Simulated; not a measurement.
# Calculations on SnH5OCl

**1. Relaxation**

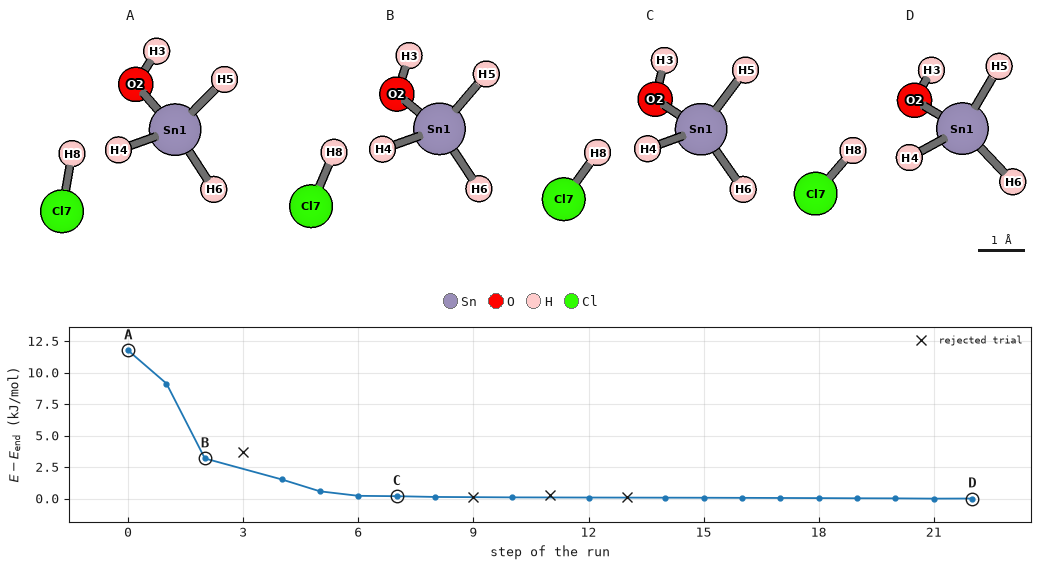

Frames of a relaxation of SnH5OCl, marked on the history of the run. A ball-and-stick model, seen from a free direction.

The run was meant to prepare an end point of a later path (reaction) calculation, from a guessed geometry; whether the relaxed structure still is that end point isn't judged here.

All numbers below come from RHF/def2-SVP. Set-up: no spin polarisation; force threshold 0.03 eV/Å; at most 50 steps.

What happens along the run?

The largest move after the best rigid fit is that of Cl7, 0.87 Å. By element the largest moves are Cl 0.87 Å, H 0.51 Å, O 0.35 Å, Sn 0.21 Å. Among the contacts that change: Cl7–H8 1.323 → 1.291 Å, Sn1–O2 1.972 → 1.992 Å, Sn1–H5 1.714 → 1.708 Å. The energy falls by 11.8 kJ/mol in 18 accepted moves (22 points after the start). The largest force component goes from 0.97 to 0.029 eV/Å. The line search rejected the trial steps at points 3, 9, 11, 13 of the run, counted from 0. The forces were under the threshold at step 10 (counted from 0), but the run went on from there. From step 0 to 2: Cl7 moves most (0.38 Å), energy −8.58 kJ/mol. From step 2 to 7: Cl7 moves most (0.33 Å), energy −3.00 kJ/mol. From step 7 to 22: H3 moves most (0.35 Å), energy −0.18 kJ/mol.

```json
{"step": "0", "E − E(0), kJ/mol": "0.00", "largest force component, eV/Å": "0.9652", "note": ""}
{"step": "1", "E − E(0), kJ/mol": "-2.63", "largest force component, eV/Å": "1.1848", "note": ""}
{"step": "2", "E − E(0), kJ/mol": "-8.58", "largest force component, eV/Å": "0.2200", "note": ""}
{"step": "3", "E − E(0), kJ/mol": "-8.08", "largest force component, eV/Å": "0.6884", "note": "rejected"}
{"step": "4", "E − E(0), kJ/mol": "-10.24", "largest force component, eV/Å": "0.3763", "note": ""}
{"step": "5", "E − E(0), kJ/mol": "-11.18", "largest force component, eV/Å": "0.1031", "note": ""}
{"step": "6", "E − E(0), kJ/mol": "-11.54", "largest force component, eV/Å": "0.0356", "note": ""}
{"step": "7", "E − E(0), kJ/mol": "-11.57", "largest force component, eV/Å": "0.0344", "note": ""}
{"step": "8", "E − E(0), kJ/mol": "-11.63", "largest force component, eV/Å": "0.0433", "note": ""}
{"step": "9", "E − E(0), kJ/mol": "-11.62", "largest force component, eV/Å": "0.1362", "note": "rejected"}
{"step": "10", "E − E(0), kJ/mol": "-11.67", "largest force component, eV/Å": "0.0069", "note": ""}
{"step": "11", "E − E(0), kJ/mol": "-11.49", "largest force component, eV/Å": "0.3297", "note": "rejected"}
{"step": "12", "E − E(0), kJ/mol": "-11.68", "largest force component, eV/Å": "0.0267", "note": ""}
{"step": "13", "E − E(0), kJ/mol": "-11.64", "largest force component, eV/Å": "0.1108", "note": "rejected"}
{"step": "14", "E − E(0), kJ/mol": "-11.69", "largest force component, eV/Å": "0.0369", "note": ""}
{"step": "15", "E − E(0), kJ/mol": "-11.69", "largest force component, eV/Å": "0.0496", "note": ""}
{"step": "16", "E − E(0), kJ/mol": "-11.70", "largest force component, eV/Å": "0.0463", "note": ""}
{"step": "17", "E − E(0), kJ/mol": "-11.71", "largest force component, eV/Å": "0.0476", "note": ""}
{"step": "18", "E − E(0), kJ/mol": "-11.72", "largest force component, eV/Å": "0.0524", "note": ""}
{"step": "19", "E − E(0), kJ/mol": "-11.74", "largest force component, eV/Å": "0.0856", "note": ""}
{"step": "20", "E − E(0), kJ/mol": "-11.74", "largest force component, eV/Å": "0.0757", "note": ""}
{"step": "21", "E − E(0), kJ/mol": "-11.76", "largest force component, eV/Å": "0.0249", "note": ""}
{"step": "22", "E − E(0), kJ/mol": "-11.76", "largest force component, eV/Å": "0.0292", "note": ""}
```

Limits of the set-up: the start holds two separate molecules, 2.2 Å apart at their closest, whose relative position is a soft coordinate and is computed without a dispersion correction; Hartree-Fock leaves out electron correlation.

**2. Relaxation**

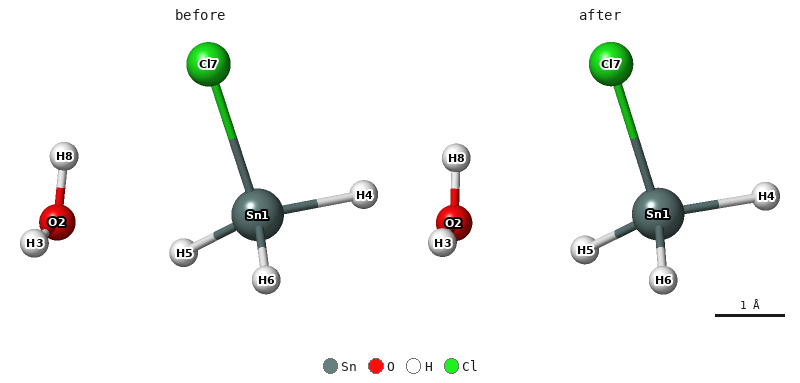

The structure of SnH$_{5}$OCl before (left) and after (right) a relaxation, at one scale.

A ball-and-stick model, seen at a tilt.

The run was meant to prepare an end point of a later path (reaction) calculation, from a guessed geometry; whether the relaxed structure still is that end point isn't judged here.

These are results of RHF/def2-SVP, not measurements.

The input:
```yaml
crystal:
  periodic: [false, false, false]
  atoms:
    - { symbol: Sn, position_ang: [0.444431, -0.246539, -0.481607] }
    - { symbol: O, position_ang: [-0.590805, -0.247493, 2.504811] }
    - { symbol: H, position_ang: [-1.305399, -0.696471, 2.934051] }
    - { symbol: H, position_ang: [1.206421, -0.333491, -2.007899] }
    - { symbol: H, position_ang: [0.434419, 1.34083, 0.104856] }
    - { symbol: H, position_ang: [-1.05329, -1.040488, -0.517187] }
    - { symbol: Cl, position_ang: [1.905776, -1.541429, 0.920331] }
    - { symbol: H, position_ang: [0.199547, -0.77942, 2.686545] }
basis:
  gaussian: { orbitals: def2-SVP }
hamiltonian:
  xc: hf
relax:
  f_tol: 0.03
  max_steps: 50
```

Launched with:
```bash
dft run input.yaml --threads 1 --pin off --max-ram 2048MiB --backend cpu --events-out ev --progress --plain --runs-dir out
```

Describe what moved and what it gained.

Over 3 accepted moves (5 points after the start) the energy falls by 2.05 kJ/mol. The largest force component goes from 1 to 0.014 eV/Å. The line search rejected the trial steps at points 1, 3 of the run, counted from 0. The largest move after the best rigid fit is that of H3, 0.13 Å. By element the largest moves are H 0.13 Å, O 0.05 Å, Cl 0.04 Å, Sn 0.01 Å. Among the contacts that change: Sn1–O2 3.161 → 3.220 Å, O2–H8 0.970 → 0.947 Å, Sn1–Cl7 2.404 → 2.385 Å.

Limits of the set-up: the start holds two separate molecules, 2.6 Å apart at their closest, whose relative position is a soft coordinate and is computed without a dispersion correction; Hartree-Fock leaves out electron correlation.

**3. Path**

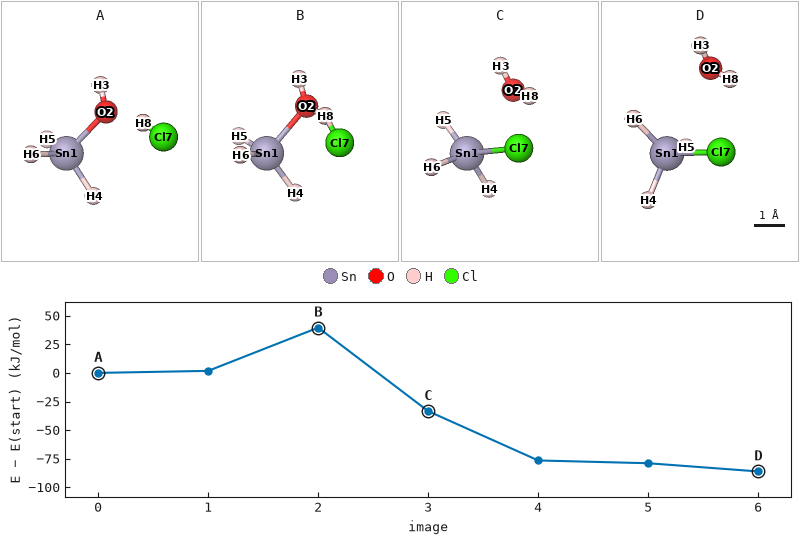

NEB run on SnH5OCl. Images are numbered from 0 (start) to 6 (end). Frames A to D are images 0, 2, 3, 6. A ball-and-stick model, seen from a free direction.

These are results of an electronic-structure code, RHF/def2-SVP, not measurements. Settings: 5 movable images; climbing image; force threshold 0.05 eV/Å; iteration limit 60; starting path through a guess of the saddle point.

Read off the barrier and say what moves.

Breaking: Cl7–H8 (1.29 → 1.59 at the top → 2.70 Å), Sn1–O2 (1.99 → 2.08 at the top → 3.22 Å). Forming: O2–H8 (1.88 → 1.15 at the top → 0.95 Å), Sn1–Cl7 (4.37 → 3.36 at the top → 2.39 Å). The energy climbs by 39.6 kJ/mol to image 2 and then falls by 125.7 kJ/mol, so the end point sits at −86.1 kJ/mol. The band converged in 33 iterations. The largest component of the band force went from 4.1 to 0.029 eV/Å. The climbing image converged on the top of the path. Its vibrational analysis gives one imaginary mode (796i cm⁻¹), as a transition state must have.

Limits of the set-up: Hartree-Fock leaves out electron correlation.

Cost: 5 min on 1 thread of AMD EPYC 7R43 64-Core Processor (Zen 3) (shared host), peak memory 0.17 GiB.
